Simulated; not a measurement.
**CH3F3Ge: molecular dynamics**

Aim: follow the molecule's vibrations and see whether its bonds hold. The start is relaxed first. Runs: 166 steps of 0.25 fs at constant energy, with velocities drawn for 1000 K; 166 steps of 0.5 fs under a Langevin thermostat at 300 K; 166 steps of 1 fs at constant energy (fourth-order Milne integrator), with velocities drawn for 1500 K. SMILES of the start: [CH3][Ge]([F])([F])[F].

All numbers below are computed with an electronic-structure code (RKS B3LYP-D4/def2-SVP).

## 1. Starting point

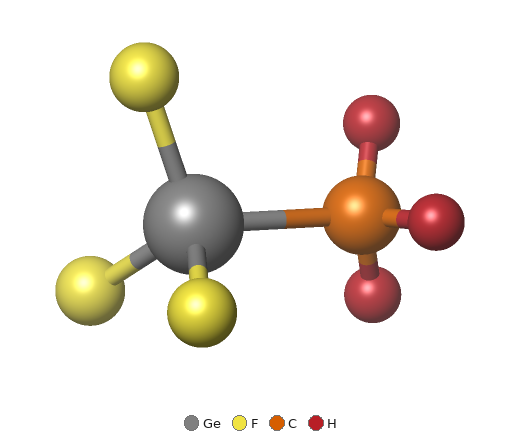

Start, viewed from a chosen angle; germanium grey, fluorine yellow, carbon orange, hydrogen red.

Structure file:

```xyz
8

Ge    0.0000    0.0000    0.0000
F     0.0000    0.0000    1.6800
C     1.8483    0.0000   -0.6527
H     2.1960   -1.0463   -0.7809
H     1.8968    0.5276   -1.6281
H     2.5002    0.5187    0.0808
F    -0.7913    1.3709   -0.5594
F    -0.7913   -1.3709   -0.5594
```

## 2. Preparing the start

File input.yaml:

```yaml
crystal:
  periodic: [false, false, false]
  atoms:
    - { symbol: Ge, position_ang: [0.0, 0.0, 0.0] }
    - { symbol: F, position_ang: [0.0, 0.0, 1.68] }
    - { symbol: C, position_ang: [1.8483, 0.0, -0.6527] }
    - { symbol: H, position_ang: [2.196, -1.0463, -0.7809] }
    - { symbol: H, position_ang: [1.8968, 0.5276, -1.6281] }
    - { symbol: H, position_ang: [2.5002, 0.5187, 0.0808] }
    - { symbol: F, position_ang: [-0.7913, 1.3709, -0.5594] }
    - { symbol: F, position_ang: [-0.7913, -1.3709, -0.5594] }
basis:
  gaussian: { orbitals: def2-SVP }
hamiltonian:
  xc: b3lyp
  dispersion: d4
relax:
  f_tol: 0.02
  max_steps: 40
```

Started as:

```bash
> dft run input.yaml --threads 4 --pin off --max-ram 5120MiB --backend cpu --events-out ev --progress --plain --runs-dir out
```

Output, cut to the lines that bear on the results:

```text
Warning: RAYON_NUM_THREADS=4 ignored (pool sized by the plan → 4); use --threads N
[...]
Functional definition: B3LYP
[...]
1078 factors; integrals over basis functions are off by at most 3.9e-4 eV
[...]
mean field -65744.80927004 eV, -2416.0771772417 hartree, gradient 4.8e-5 eV, S^2 0.000000; 0 other end points of the search recorded, 0 dependent functions left out
[...]
reference -65744.80948309 eV, -2416.0771850713 hartree; 34, 34 occupied and 69, 69 virtual orbitals, 1078 factors
relax step   1: F+E_penalty+E_count = -65745.03622278 eV  Δ(F+E_penalty+E_count) = +0.000e0 eV  max|allowed force component| = 3.051e0 eV/Å  Δτ_max = 0.0000 Å  (24 SCF iters, accepted)
[...]
relax step   4: F+E_penalty+E_count = -65745.22672068 eV  Δ(F+E_penalty+E_count) = -4.020e-4 eV  max|allowed force component| = 6.141e-3 eV/Å  Δτ_max = 0.0060 Å  (28 SCF iters, accepted)
[...]
relax step   7: F+E_penalty+E_count = -65745.22709815 eV  Δ(F+E_penalty+E_count) = -2.898e-4 eV  max|allowed force component| = 3.335e-2 eV/Å  Δτ_max = 0.0262 Å  (27 SCF iters, accepted)
[...]
relax step  10: F+E_penalty+E_count = -65745.22862048 eV  Δ(F+E_penalty+E_count) = -4.411e-4 eV  max|allowed force component| = 2.822e-2 eV/Å  Δτ_max = 0.0452 Å  (26 SCF iters, accepted)
[...]
relax step  12: F+E_penalty+E_count = -65745.22857607 eV  Δ(F+E_penalty+E_count) = +4.441e-5 eV  max|allowed force component| = 9.043e-2 eV/Å  Δτ_max = 0.0098 Å  (28 SCF iters, rejected (line search))
[...]
relax step  13: F+E_penalty+E_count = -65745.22872734 eV  Δ(F+E_penalty+E_count) = -1.069e-4 eV  max|allowed force component| = 3.216e-3 eV/Å  Δτ_max = 0.0048 Å  (23 SCF iters, accepted)
1078 factors; integrals over basis functions are off by at most 3.7e-4 eV
mean field -65745.00425368 eV, -2416.0843427582 hartree, gradient 1.6e-5 eV, S^2 0.000000; 1 other end points of the search recorded, 0 dependent functions left out
[...]
reference -65745.00446994 eV, -2416.0843507058 hartree; 34, 34 occupied and 69, 69 virtual orbitals, 1078 factors
Total energy: -65745.22894360 eV, -2416.0925999607 hartree
Atom 0 at     0.063222     0.000006    -0.021823 Å, force     0.000696    -0.000117     0.000034 eV/Å
Atom 1 at    -0.052208    -0.126896     1.695409 Å, force     0.001022    -0.001509     0.000523 eV/Å
Atom 2 at     1.877402    -0.000016    -0.662883 Å, force    -0.001404    -0.000073     0.000132 eV/Å
Atom 3 at     2.280617    -1.020577    -0.606523 Å, force     0.000192    -0.001668     0.002648 eV/Å
Atom 4 at     1.892289     0.347865    -1.705024 Å, force    -0.001222    -0.001383    -0.002514 eV/Å
Atom 5 at     2.481408     0.672674    -0.038422 Å, force    -0.000502     0.003216     0.000536 eV/Å
Atom 6 at    -0.805387     1.432423    -0.436578 Å, force     0.001068     0.001398     0.000565 eV/Å
Atom 7 at    -0.878643    -1.305479    -0.643856 Å, force     0.000150     0.000136    -0.001924 eV/Å
Dipole moment:     0.719806    -0.000009    -0.254336 e Å
```

Wall time 18 s (4 threads of Arm Neoverse V2, shared host); peak memory 0.24 GiB.

Step by step:

```csv
step,energy from step 1 (eV),largest force component (eV/Å)
1,0.0000,3.0506
2,-0.1652,1.1651
3,-0.1901,0.0492
4,-0.1905,0.0061
5,-0.1906,0.0075
6x,-0.1765,0.5270
7,-0.1909,0.0333
8,-0.1915,0.1077
9,-0.1920,0.0199
10,-0.1924,0.0282
11x,-0.1916,0.1743
12x,-0.1924,0.0904
13,-0.1925,0.0032
```

Step 1 is the start. 3 steps were tried and not accepted (6, 11, 12; marked x where the table lists them).

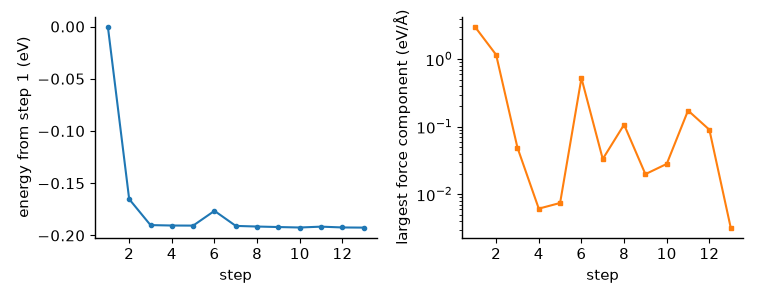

How energy and force went from step to step.

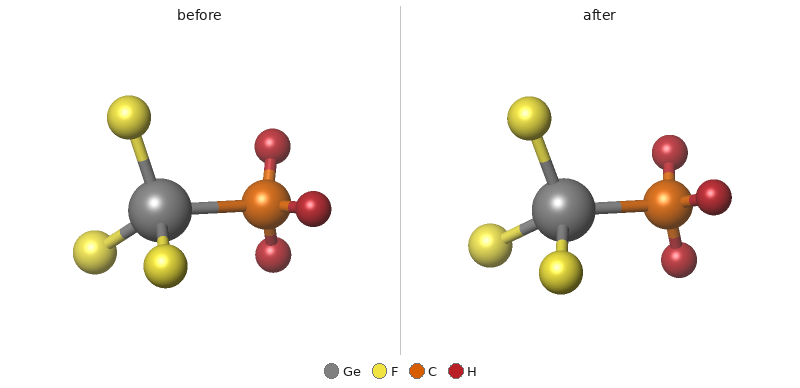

Before and after, at one scale.

After: Bond lengths: Ge1–F2 1.726 Å, Ge1–C3 1.924 Å, C3–H4 1.099 Å, C3–H5 1.099 Å, C3–H6 1.099 Å, Ge1–F7 1.726 Å, Ge1–F8 1.726 Å. Angles: F2–Ge1–C3 113.2°, F2–Ge1–F7 105.5°, F2–Ge1–F8 105.5°, C3–Ge1–F7 113.2°, C3–Ge1–F8 113.2°, F7–Ge1–F8 105.5°, Ge1–C3–H4 109.2°, Ge1–C3–H5 109.2°, Ge1–C3–H6 109.2°, H4–C3–H5 109.7°, H4–C3–H6 109.7°, H5–C3–H6 109.7°.

## 3. Run 1

166 steps of 0.25 fs at constant energy, with velocities drawn for 1000 K, from the relaxed start. H is given a mass of 10 u.

File input.yaml:

```yaml
crystal:
  periodic: [false, false, false]
  atoms:
    - { symbol: Ge, position_ang: [0.063222, 6.0e-06, -0.021823] }
    - { symbol: F, position_ang: [-0.052208, -0.126896, 1.695409] }
    - { symbol: C, position_ang: [1.877402, -1.6e-05, -0.662883] }
    - { symbol: H, position_ang: [2.280617, -1.020577, -0.606523] }
    - { symbol: H, position_ang: [1.892289, 0.347865, -1.705024] }
    - { symbol: H, position_ang: [2.481408, 0.672674, -0.038422] }
    - { symbol: F, position_ang: [-0.805387, 1.432423, -0.436578] }
    - { symbol: F, position_ang: [-0.878643, -1.305479, -0.643856] }
basis:
  gaussian: { orbitals: def2-SVP }
hamiltonian:
  xc: b3lyp
  dispersion: d4
md:
  timestep: 0.25
  n_steps: 166
  ensemble: nve
  temperature: 1000.0
  initial_velocities: maxwell_boltzmann
  seed: 556143
  masses: [{ species: H, mass: 10.0 }]
```

Started as:

```bash
> dft run input.yaml --threads 4 --pin off --max-ram 5120MiB --backend cpu --events-out ev --progress --plain --runs-dir out
```

Output, cut to the lines that bear on the results:

```text
Warning: RAYON_NUM_THREADS=4 ignored (pool sized by the plan → 4); use --threads N
[...]
Functional definition: B3LYP
[...]
1075 factors; integrals over basis functions are off by at most 3.9e-4 eV
[...]
mean field -65745.00425270 eV, -2416.0843427222 hartree, gradient 4.0e-5 eV, S^2 0.000000; 0 other end points of the search recorded, 0 dependent functions left out
[...]
reference -65745.00446910 eV, -2416.0843506748 hartree; 34, 34 occupied and 69, 69 virtual orbitals, 1075 factors
md step     0: t =     0.00 fs  T =  1000.0 K  F+E_penalty+E_count = -65745.22872636 eV  E_kin = 0.775560 eV  conserved = -65744.45316637 eV  (25 SCF iters)
[...]
md step    21: t =     5.25 fs  T =   605.8 K  F+E_penalty+E_count = -65744.92277686 eV  E_kin = 0.469841 eV  conserved = -65744.45293564 eV  (26 SCF iters)
[...]
md step    42: t =    10.50 fs  T =   520.3 K  F+E_penalty+E_count = -65744.85654731 eV  E_kin = 0.403506 eV  conserved = -65744.45304096 eV  (23 SCF iters)
[...]
md step    63: t =    15.75 fs  T =   370.8 K  F+E_penalty+E_count = -65744.74057289 eV  E_kin = 0.287598 eV  conserved = -65744.45297472 eV  (23 SCF iters)
[...]
md step    82: t =    20.50 fs  T =   439.6 K  F+E_penalty+E_count = -65744.79394913 eV  E_kin = 0.340941 eV  conserved = -65744.45300840 eV  (23 SCF iters)
md step    83: t =    20.75 fs  T =   455.1 K  F+E_penalty+E_count = -65744.80600468 eV  E_kin = 0.352984 eV  conserved = -65744.45302034 eV  (23 SCF iters)
```

## 4. More of the same log: dynamics from the start

Output, continued, cut to the lines that bear on the results:

```text
md step    84: t =    21.00 fs  T =   470.6 K  F+E_penalty+E_count = -65744.81800393 eV  E_kin = 0.364972 eV  conserved = -65744.45303201 eV  (23 SCF iters)
[...]
md step   104: t =    26.00 fs  T =   527.2 K  F+E_penalty+E_count = -65744.86196395 eV  E_kin = 0.408899 eV  conserved = -65744.45306537 eV  (24 SCF iters)
[...]
md step   124: t =    31.00 fs  T =   329.9 K  F+E_penalty+E_count = -65744.70873982 eV  E_kin = 0.255824 eV  conserved = -65744.45291539 eV  (23 SCF iters)
[...]
md step   144: t =    36.00 fs  T =   619.8 K  F+E_penalty+E_count = -65744.93385897 eV  E_kin = 0.480715 eV  conserved = -65744.45314418 eV  (24 SCF iters)
[...]
md step   164: t =    41.00 fs  T =   586.9 K  F+E_penalty+E_count = -65744.90809997 eV  E_kin = 0.455176 eV  conserved = -65744.45292356 eV  (23 SCF iters)
[...]
md step   166: t =    41.50 fs  T =   611.1 K  F+E_penalty+E_count = -65744.92689636 eV  E_kin = 0.473950 eV  conserved = -65744.45294625 eV  (26 SCF iters)
Total energy: -65744.92711083 eV, -2416.0815078108 hartree
Atom 0 at     0.067120    -0.051044    -0.028299 Å, force    -0.136008    -0.495375     0.028752 eV/Å
Atom 1 at    -0.074596    -0.076243     1.671965 Å, force    -0.030335     0.031188     0.674623 eV/Å
Atom 2 at     1.844911    -0.007005    -0.657264 Å, force    -0.640736     4.733897     0.465316 eV/Å
Atom 3 at     2.311601    -0.887331    -0.780307 Å, force     1.812363    -3.677385    -0.631526 eV/Å
Atom 4 at     1.817854     0.614348    -1.582438 Å, force     0.019733    -0.575552     0.170316 eV/Å
Atom 5 at     2.436100     0.633824     0.060824 Å, force    -0.504335    -0.625880    -0.321870 eV/Å
Atom 6 at    -0.629059     1.415989    -0.544807 Å, force    -0.561962     0.620926    -0.201368 eV/Å
Atom 7 at    -0.980224    -1.330071    -0.516270 Å, force     0.041281    -0.011818    -0.184243 eV/Å
Dipole moment:     0.698857    -0.023745    -0.257964 e Å
```

Run time: 3.3 min. Hardware: 4 threads of Arm Neoverse V2, shared host; peak memory 0.24 GiB.

## 5. Frames and traces

The trajectory, every 12 steps (energies from step 0):

```csv
time (fs),T (K),potential energy change (meV/atom),total energy change (meV/atom)
0.0,1000,0.0,0.00
3.0,818,17.6,0.02
6.0,557,43.0,0.03
9.0,505,48.0,0.02
12.0,516,46.9,0.01
15.0,405,57.7,0.02
18.0,331,64.9,0.03
21.0,471,51.3,0.02
24.0,579,40.8,0.01
27.0,474,51.1,0.02
30.0,332,64.8,0.03
33.0,423,55.9,0.02
36.0,620,36.9,0.00
39.0,581,40.6,0.02
41.5,611,37.7,0.03
```

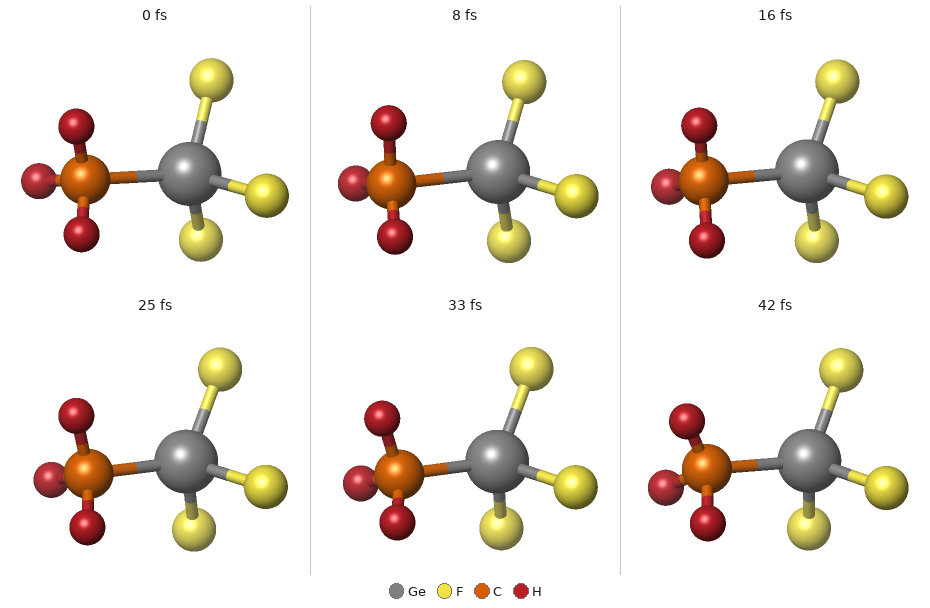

The system at six times, viewed from a chosen angle. Sticks join atoms within a bonding distance in each frame.

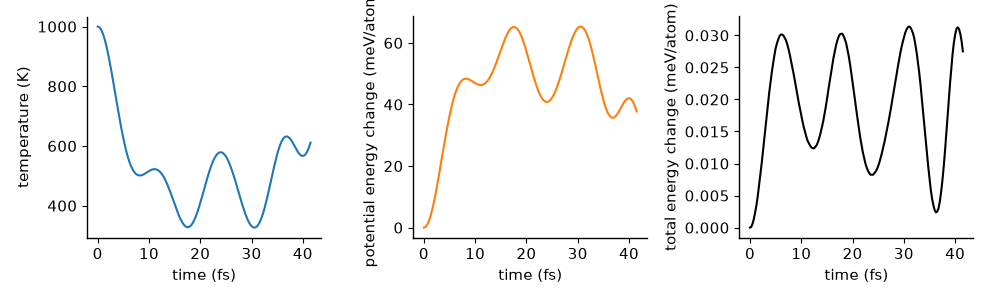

Traces against time; each panel has its own scale.

## 6. Positions and forces

Positions (Å) and forces (eV/Å):

```xyz
8
time_fs=5.2 T=606 dE=0.3059
Ge    0.072   -0.021   -0.035    0.691    1.815    0.483
F    -0.058   -0.118    1.688    0.036   -0.053   -0.036
C     1.939    0.066   -0.668   -2.003   -4.022    0.525
H     2.249   -1.066   -0.607   -0.100    2.107   -0.231
H     1.804    0.378   -1.677    0.515    0.551   -1.131
H     2.467    0.680    0.004    1.076    1.074    0.773
F    -0.791    1.451   -0.448    0.292   -0.631    0.095
F    -0.888   -1.291   -0.609   -0.509   -0.842   -0.479
8
time_fs=10.5 T=520 dE=0.3722
Ge    0.082   -0.035   -0.046    0.631    2.504    0.923
F    -0.063   -0.110    1.679    0.064   -0.059   -0.052
C     1.962    0.056   -0.662   -2.005   -1.895    0.553
H     2.215   -1.062   -0.613    0.371    1.582   -0.294
H     1.730    0.420   -1.673    1.004    0.118   -0.057
H     2.476    0.710    0.061    0.180   -0.133   -0.500
F    -0.772    1.461   -0.458    0.484   -0.957    0.109
F    -0.904   -1.287   -0.580   -0.730   -1.161   -0.683
8
time_fs=15.5 T=382 dE=0.4797
Ge    0.094   -0.041   -0.054   -0.288    1.896    1.125
F    -0.067   -0.103    1.671    0.083   -0.040   -0.019
C     1.942    0.010   -0.645   -1.584    2.884    0.236
H     2.193   -1.023   -0.626    1.075   -0.998   -0.289
H     1.683    0.463   -1.672    1.356   -0.634    1.093
H     2.490    0.735    0.104   -0.780   -1.493   -1.653
F    -0.749    1.458   -0.467    0.501   -0.916    0.048
F    -0.928   -1.298   -0.561   -0.363   -0.699   -0.542
8
time_fs=20.8 T=455 dE=0.4227
Ge    0.106   -0.040   -0.058   -1.867    0.634    1.303
F    -0.071   -0.096    1.662    0.093   -0.040    0.101
C     1.889    0.017   -0.623    0.013    2.800   -0.178
H     2.196   -1.002   -0.647    0.987   -0.957   -0.311
H     1.669    0.493   -1.645    1.210   -0.639    1.009
H     2.485    0.726    0.110   -1.024   -1.458   -1.570
F    -0.717    1.443   -0.475    0.225   -0.473   -0.093
F    -0.957   -1.318   -0.549    0.362    0.133   -0.260
8
time_fs=26.0 T=527 dE=0.3668
Ge    0.110   -0.037   -0.057   -3.120   -0.669    1.468
F    -0.073   -0.090    1.654    0.080   -0.070    0.328
C     1.837    0.076   -0.605    1.944   -1.964   -0.702
H     2.222   -1.001   -0.676   -0.085    1.428   -0.098
H     1.685    0.508   -1.594    0.738    0.217   -0.429
H     2.456    0.681    0.076   -0.155   -0.015   -0.207
F    -0.683    1.422   -0.485   -0.341    0.317   -0.306
F    -0.982   -1.337   -0.540    0.939    0.755   -0.053
8
time_fs=31.0 T=330 dE=0.5200
Ge    0.105   -0.036   -0.051   -2.876   -1.545    1.249
F    -0.074   -0.085    1.651    0.038   -0.073    0.599
C     1.823    0.097   -0.603    1.224   -4.230   -1.231
H     2.248   -0.971   -0.706   -0.355    1.495    0.008
H     1.720    0.527   -1.555    0.373    0.864   -1.763
H     2.425    0.638    0.040    1.338    1.501    1.608
F    -0.655    1.406   -0.498   -0.825    1.049   -0.494
F    -0.994   -1.346   -0.532    1.083    0.940    0.024
8
time_fs=36.2 T=626 dE=0.2899
Ge    0.089   -0.041   -0.041   -1.567   -1.588    0.620
F    -0.074   -0.080    1.656   -0.010   -0.019    0.783
C     1.833    0.041   -0.624    0.061    0.259   -0.564
H     2.268   -0.907   -0.739    0.823   -1.638   -0.342
H     1.766    0.567   -1.556    0.191    0.338   -1.024
H     2.422    0.627    0.037    0.634    0.754    1.028
F    -0.636    1.403   -0.518   -0.878    1.220   -0.487
F    -0.992   -1.342   -0.524    0.745    0.676   -0.014
8
time_fs=41.5 T=611 dE=0.3018
Ge    0.067   -0.051   -0.028   -0.136   -0.495    0.029
F    -0.075   -0.076    1.672   -0.030    0.031    0.675
C     1.845   -0.007   -0.657   -0.641    4.734    0.465
H     2.312   -0.887   -0.780    1.812   -3.677   -0.631
H     1.818    0.614   -1.582    0.020   -0.576    0.170
H     2.436    0.634    0.061   -0.504   -0.626   -0.322
F    -0.629    1.416   -0.545   -0.562    0.621   -0.201
F    -0.980   -1.330   -0.516    0.041   -0.012   -0.184
```

On run 1: The temperature starts at 1000 K and averages 506 K in the second half, where it ranges from 327 to 632 K. About half is expected from a start at a minimum: kinetic energy passes into potential energy until both shares match. The total energy strays from its start by at most 0.03 meV/atom, under 0.1 % of the mean kinetic energy, which is good for a step of 0.25 fs. No bond forms or breaks.

## 7. Run 2

166 steps of 0.5 fs under a Langevin thermostat at 300 K, from the relaxed start.

input.yaml: that of step 3 with these lines changed.

```diff
@@ -17,8 +17,8 @@
 md:
-  timestep: 0.25
+  timestep: 0.5
   n_steps: 166
-  ensemble: nve
-  temperature: 1000.0
+  ensemble: nvt_langevin
+  temperature: 300.0
   initial_velocities: maxwell_boltzmann
-  seed: 556143
-  masses: [{ species: H, mass: 10.0 }]
+  seed: 901720
+  friction: 0.001
```

Started as:

```bash
> dft run input.yaml --threads 4 --pin off --max-ram 5120MiB --backend cpu --events-out ev --progress --plain --runs-dir out
```

Output, cut to the lines that bear on the results:

```text
Warning: RAYON_NUM_THREADS=4 ignored (pool sized by the plan → 4); use --threads N
[...]
Functional definition: B3LYP
[...]
1075 factors; integrals over basis functions are off by at most 3.9e-4 eV
[...]
mean field -65745.00425270 eV, -2416.0843427222 hartree, gradient 4.0e-5 eV, S^2 0.000000; 0 other end points of the search recorded, 0 dependent functions left out
[...]
reference -65745.00446910 eV, -2416.0843506748 hartree; 34, 34 occupied and 69, 69 virtual orbitals, 1075 factors
md step     0: t =     0.00 fs  T =   262.5 K  F+E_penalty+E_count = -65745.22872636 eV  E_kin = 0.271446 eV  (25 SCF iters)
[...]
md step    20: t =    10.00 fs  T =   222.1 K  F+E_penalty+E_count = -65745.17263685 eV  E_kin = 0.229645 eV  (22 SCF iters)
[...]
md step    40: t =    20.00 fs  T =   194.5 K  F+E_penalty+E_count = -65745.16364614 eV  E_kin = 0.201167 eV  (23 SCF iters)
[...]
md step    60: t =    30.00 fs  T =   181.2 K  F+E_penalty+E_count = -65745.14038643 eV  E_kin = 0.187391 eV  (23 SCF iters)
[...]
md step    80: t =    40.00 fs  T =   219.5 K  F+E_penalty+E_count = -65745.18450646 eV  E_kin = 0.226947 eV  (23 SCF iters)
md step    81: t =    40.50 fs  T =   218.9 K  F+E_penalty+E_count = -65745.18511552 eV  E_kin = 0.226313 eV  (23 SCF iters)
md step    82: t =    41.00 fs  T =   220.8 K  F+E_penalty+E_count = -65745.18412632 eV  E_kin = 0.228273 eV  (23 SCF iters)
```

## 8. The output, continued: dynamics from the start

Output, continued, cut to the lines that bear on the results:

```text
md step    83: t =    41.50 fs  T =   216.6 K  F+E_penalty+E_count = -65745.18147349 eV  E_kin = 0.224017 eV  (23 SCF iters)
[...]
md step   104: t =    52.00 fs  T =   198.1 K  F+E_penalty+E_count = -65745.14693629 eV  E_kin = 0.204808 eV  (23 SCF iters)
[...]
md step   125: t =    62.50 fs  T =   207.3 K  F+E_penalty+E_count = -65745.16189861 eV  E_kin = 0.214360 eV  (24 SCF iters)
[...]
md step   146: t =    73.00 fs  T =   163.9 K  F+E_penalty+E_count = -65745.12412567 eV  E_kin = 0.169500 eV  (23 SCF iters)
[...]
md step   165: t =    82.50 fs  T =   217.2 K  F+E_penalty+E_count = -65745.18947595 eV  E_kin = 0.224645 eV  (23 SCF iters)
[...]
md step   166: t =    83.00 fs  T =   209.1 K  F+E_penalty+E_count = -65745.18287510 eV  E_kin = 0.216191 eV  (25 SCF iters)
Total energy: -65745.18309185 eV, -2416.0909149398 hartree
Atom 0 at     0.049091    -0.013805    -0.044439 Å, force     0.258462    -0.317237    -0.076125 eV/Å
Atom 1 at    -0.096821    -0.256417     1.651258 Å, force    -0.107779     0.033462     0.191052 eV/Å
Atom 2 at     1.776896    -0.529059    -0.697386 Å, force     0.967133    -0.274889    -0.154837 eV/Å
Atom 3 at     2.087924    -1.557532    -0.404413 Å, force    -0.434587     0.352360    -0.104553 eV/Å
Atom 4 at     1.798802    -0.443839    -1.793001 Å, force    -0.190363    -0.149689    -0.081783 eV/Å
Atom 5 at     2.584677     0.145135    -0.347960 Å, force    -0.439542     0.032353     0.191139 eV/Å
Atom 6 at    -0.253259     1.646235    -0.352890 Å, force    -0.125281     0.304968     0.009316 eV/Å
Atom 7 at    -1.276476    -0.861753    -0.754956 Å, force     0.071957     0.018672     0.025790 eV/Å
Dipole moment:     0.657357    -0.198263    -0.254238 e Å
```

Run time: 3.3 min. Hardware: 4 threads of Arm Neoverse V2, shared host; peak memory 0.24 GiB.

[end of part 1 of 2]
